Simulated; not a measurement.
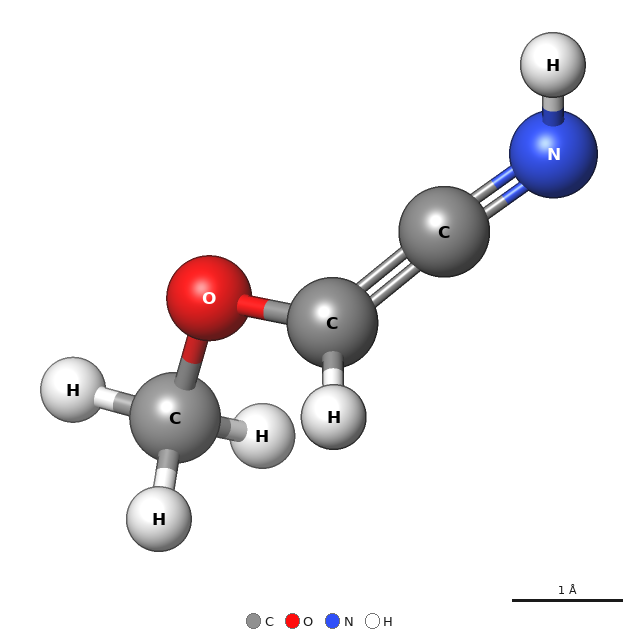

The picture shows the input geometry.

The calculation was set up as follows.

```yaml
crystal:
  periodic: [false, false, false]
  atoms:
    - {symbol: C, position_ang: [-0.834294, -0.255415, 1.514087]}
    - {symbol: O, position_ang: [-0.049167, 0.609273, 0.719622]}
    - {symbol: C, position_ang: [0.672729, -0.060181, -0.232235]}
    - {symbol: C, position_ang: [0.576036, 0.243774, -1.504074]}
    - {symbol: N, position_ang: [0.439084, 0.447571, -2.700680]}
    - {symbol: H, position_ang: [-1.322649, 0.363158, 2.266686]}
    - {symbol: H, position_ang: [-1.591659, -0.767908, 0.911326]}
    - {symbol: H, position_ang: [-0.210796, -1.006692, 2.014672]}
    - {symbol: H, position_ang: [1.380504, -0.819030, 0.092663]}
    - {symbol: H, position_ang: [1.023315, 1.194349, -3.079166]}
basis:
  gaussian: {orbitals: def2-SVP}
hamiltonian: {xc: {name: PBE}}
correlation: {method: rpa}
md: {timestep: 0.5 fs, n_steps: 50, ensemble: nvt_nose_hoover, temperature: 500, initial_velocities: maxwell_boltzmann, seed: 307}
```

Command:

```sh
dft run in.yaml --threads 2 --pin off --events-out ev --progress --plain --max-ram 4352MiB
```

Result:

```
Error: forces are implemented only for Hartree–Fock and Kohn–Sham states of molecules, for MP2, coupled cluster and FCI on these and for active spaces without a correction or with SC-NEVPT2: ask for no forces
```

The program refused the input.

Run time: the calculation behind this (10 atoms in its input) lasted 0.05 s of wall time on 2 threads of AMD EPYC 9B45. The host was shared with other jobs. The program was a development build.
